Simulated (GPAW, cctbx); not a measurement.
# Bonding in MnPt3 as X-rays see it

Aim: compute the bonding part of the density of MnPt3, find which reflections carry it, and see how it biases an ordinary refinement.

The structure was built from the Cu3Au structure type, with a starting volume within about 10 % of a database entry's, and then relaxed; it need not be the stable form. All numbers below are calculated.

### 1. Relax the structure

The density hangs on the geometry, so cell and atoms are relaxed first, with the symmetry held. The cutoff is set higher than for the density because stress converges slowly with plane waves.

Settings: GPAW 26.7.0, PBE, 570 eV, 5×5×5 k-points, Fermi–Dirac width 0.1 eV, spin-polarised, BFGS to 0.03 eV/Å.

```text
cell
1.0
     3.763560055    0.000000000    0.000000000
     0.000000000    3.763560055    0.000000000
     0.000000000    0.000000000    3.763560055
Mn Pt
1 3
Direct
0.000000000 0.000000000 0.000000000
0.000000000 0.500000000 0.500000000
0.500000000 0.000000000 0.500000000
0.500000000 0.500000000 0.000000000
```

```console
$ OMP_NUM_THREADS=1 mpirun -n 4 gpaw python run.py > gpaw.log
```

```text
BFGS:    0      -29.570223        3.194125
BFGS:    1      -29.939895        2.214804
BFGS:    2      -30.329545        0.376555
BFGS:    3      -30.343491        0.057582
BFGS:    4      -30.343868        0.002389
cell  3.9307 3.9307 3.9307  90.00 90.00 90.00
volume 60.730 A^3, largest force 0.000 eV/A, largest stress 0.03 GPa
```

The cell moved far, while the k-mesh and basis were chosen for the start, so the final shape may be somewhat biased.

After 4 steps the volume has changed by +13.9 % and the energy by -0.774 eV; the largest stress left is 0.03 GPa. It took 95 s on 4 cores of Arm Neoverse N1 (shared host), peak memory 0.89 GiB.

Relaxed structure: Pm-3m (no. 221), a = 3.9307 Å, b = 3.9307 Å, c = 3.9307 Å, α = 90.00°, β = 90.00°, γ = 90.00°.

| atom | mult. | x | y | z |
| --- | --- | --- | --- | --- |
| Pt1 | 3 | 0 | 1/2 | 1/2 |
| Mn1 | 1 | 0 | 0 | 0 |

### 2. The all-electron density

X-rays see the whole electron density, so the PAW density is rebuilt with its core regions. Subtracting spherical free atoms from the same code cancels the cores and leaves the deformation density Δρ, the part due to bonding.

Settings: PBE, 450 eV, 6×6×6 k-points, Fermi–Dirac width 0.1 eV, spin-polarised; primitive cell of 4 atoms.

```console
$ OMP_NUM_THREADS=1 mpirun -n 4 gpaw python run.py > gpaw.log
```

```text
|iter:   1|       0s |  -33.874055 | +0.27 |       |  +4.0026|
|iter:   2|       2s |  -31.524018 | -1.56 | -0.86 |  +3.9621|
|iter:   3|       3s |  -30.920186 | -2.52 | -1.17 |  +3.9812|
...
|iter:  12|      18s |  -30.283419c| -6.12 | -3.59 |  +4.1851|
|iter:  13|      19s |  -30.283419c| -6.70 | -4.06c|  +4.1861|
|iter:  14|      21s |  -30.283418c| -7.69c| -4.63c|  +4.1860|
```

```text
grid (40, 40, 40)  electrons 259.000  moved by bonding 0.980 e
deformation density beyond 0.5 A of the nuclei: max 0.127, min -0.243 e/A^3
atom        x       y       z   Voronoi charge  moment
Pt1    0.0000  0.5000  0.5000      0.035       0.12
Pt2    0.5000  0.0000  0.5000      0.035       0.12
Pt3    0.5000  0.5000  0.0000      0.035       0.12
Mn4    0.0000  0.0000  0.0000     -0.106       3.68
mean inner potential of superposed free atoms 31.285 V
total magnetic moment 4.186 muB
```

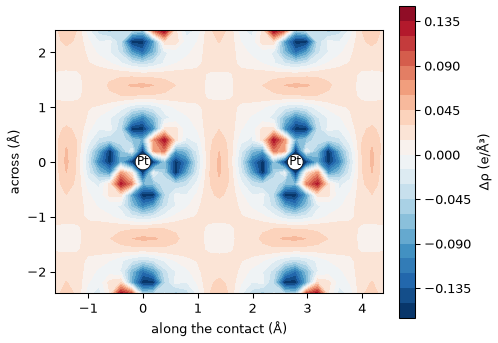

Deformation density in a plane through the shortest contact of the Pt atom at the origin; red gains electrons, blue loses them.

Mn gains most (-0.11 e) and Pt loses most (+0.04 e), which isn't the order of electronegativity: valence and coordination count too, and Voronoi cells cut space at the midplane whatever the atoms' sizes. Along the shortest contact from the Pt atom at the map's origin, Pt–Pt at 2.78 Å, Δρ is +0.05 e/Å³ at the midpoint: little piles up between the atoms, as is usual in a metallic crystal, which this run finds. At the midpoints of other shortest contacts it is +0.03 (Pt–Mn, 2.78 Å) e/Å³. Point values carry grid noise of about 0.01 e/Å³. The cell's moment is 4.19 μB; the largest inside an atomic sphere is 3.68 μB. The run needed 14 iterations, 33 s.

### 3. Structure factors

The Fourier components of Δρ, added to those of the free atoms, give the static X-ray structure factors; the Mott–Bethe relation turns them into the Fourier components V of the potential that fast electrons feel.

```text
static structure factors of the conventional cell: F in electrons, V (Mott-Bethe) in volts
   h  k  l      d  |F| table  |F| free   |F| DFT   change   |V| free  |V| DFT  change %
   0  1  0  3.9307    50.539    50.463    50.293   -0.170     2.959    3.157      6.7
   0  1  1  2.7794    48.209    48.229    48.070   -0.158     2.782    2.874      3.3
   1  1  1  2.2694   212.289   212.071   211.569   -0.502    18.241   18.436      1.1
   0  2  0  1.9653   203.203   202.943   202.512   -0.431    16.342   16.467      0.8
   0  2  1  1.7579    43.462    43.471    43.385   -0.086     2.222    2.242      0.9
   1  2  1  1.6047    42.326    42.312    42.190   -0.122     2.077    2.101      1.1
   0  2  2  1.3897   177.515   177.312   177.367    0.055    11.907   11.899     -0.1
   1  2  2  1.3102    39.563    39.539    39.487   -0.052     1.744    1.751      0.4
   0  3  0  1.3102    39.563    39.539    39.467   -0.072     1.744    1.753      0.5
   0  3  1  1.2430    38.793    38.776    38.811    0.035     1.659    1.655     -0.2
   1  3  1  1.1852   164.249   164.207   164.363    0.156    10.049   10.032     -0.2
   2  2  2  1.1347   160.532   160.532   160.629    0.098     9.569    9.559     -0.1
   0  3  2  1.0902    36.797    36.796    36.812    0.016     1.453    1.452     -0.1
   1  3  2  1.0505    36.215    36.214    36.259    0.045     1.398    1.394     -0.3
```

The largest X-ray change is -0.50 e on 111, 0.2 % of |F|. For electrons V goes as (Z − F)/g², so a change of F counts against Z − F, which is small at low angle and wherever the atoms' terms cancel: |V| of 010 moves by +6.7 % (2.96 to 3.16 V) against -0.3 % in |F|. The tabulated Hartree–Fock atoms differ from the free DFT atoms by up to 0.26 e, so the choice of reference atom matters too.

### 4. The functional ladder

The same geometry is run with other functionals, to see whether the bonding signal is larger than the spread between approximations. Free atoms are LDA for LDA and PBE otherwise. Any other changed setting is in the row's label.

| run | ΔF 111 (e) | ΔF 020 (e) | ΔF 010 (e) | q(Mn) (e) | moved (e) | time |
| --- | --- | --- | --- | --- | --- | --- |
| PBE | -0.502 | -0.431 | -0.170 | -0.106 | 0.980 | 33 s |
| LDA | -0.503 | -0.444 | -0.174 | -0.113 | 0.952 | 33 s |
| RPBE | -0.485 | -0.411 | -0.161 | -0.092 | 0.971 | 37 s |

At the base's settings ΔF(111) spans -0.503 to -0.485 e, a spread of 4 % of the PBE value; over the three listed reflections the spread is at most 8 %, so sign and size hold across the functionals. Times are from shared hosts.

### 5. What a spherical-atom refinement makes of it

Routine crystallography fits spherical atoms. To see the bias, intensities are simulated from tabulated atoms plus the DFT change ΔF, so that bonding alone can misfit (2006 reflections of the full sphere, merged to the counts below, to 0.5 Å, 1.5 % proportional noise plus counting noise, assumed isotropic U as listed, Δρ smeared by the mean U) and refined with cctbx over different ranges.

| range | data | R1 | GooF | U Pt1 (true 0.0055) | U Mn1 (true 0.0084) | largest shift (Å) | Δρ max, min (e/Å³) |
| --- | --- | --- | --- | --- | --- | --- | --- |
| all data | 76 | 0.0021 | 0.97 | 0.0055 | 0.0083 | 0.0000 | 0.55, -0.55 |
| low resolution, d > 0.84 | 22 | 0.0018 | 0.98 | 0.0054 | 0.0081 | 0.0000 | 0.30, -0.12 |
| high order, d < 0.75 | 46 | 0.0021 | 0.99 | 0.0055 | 0.0083 | 0.0000 | 0.34, -0.64 |
| occupancies free, d > 0.7 | 33 | 0.0017 | 0.89 | 0.0056 | 0.0087 | 0.0000 | 0.25, -0.12 |

With all data GooF is 0.97, so at this noise the bonding hardly shows; the top residual peak lies 0.46 Å from Mn and 2.48 Å from Pt. No U is off by more than 3 s.u. at low resolution. Symmetry fixes every coordinate, so the shifts are zero by construction. With Pt1 held at 1 and the scale free, the other occupancies refine to Mn1 1.010(0.005), within three s.u. of full.

### 6. Answer

Bonding moves 0.98 e in the primitive cell of MnPt3 and changes the structure factors of the conventional cell in the table above by at most 0.50 e (111, 0.2 %), and among reflections above 2 % of the strongest by up to 0.3 % (010). The shortest bond, Pt–Pt, has Δρ = +0.05 e/Å³ at its midpoint, with no localised bond charge. At the base's settings ΔF(111) spans -0.503 to -0.485 e, a spread of 4 % of the PBE value; over the three listed reflections the spread is at most 8 %, so sign and size hold across the functionals. With all data GooF is 0.97, so at this noise the bonding hardly shows. Limits: static density, frozen cores, no spin–orbit coupling; a ferromagnetic start is the only order tried, and the real ground state may be antiferromagnetic or insulating.

[Outputs are excerpts: Python notices, other lines and further rows are left out; steps that failed or that the build refused (PBEsol, TPSS) are not shown.]

[Logs are printed without paths, hosts, clocks, repeated set-up lines and the standing remarks that a program may print on its own settings, such as how far it seeks lower states.]
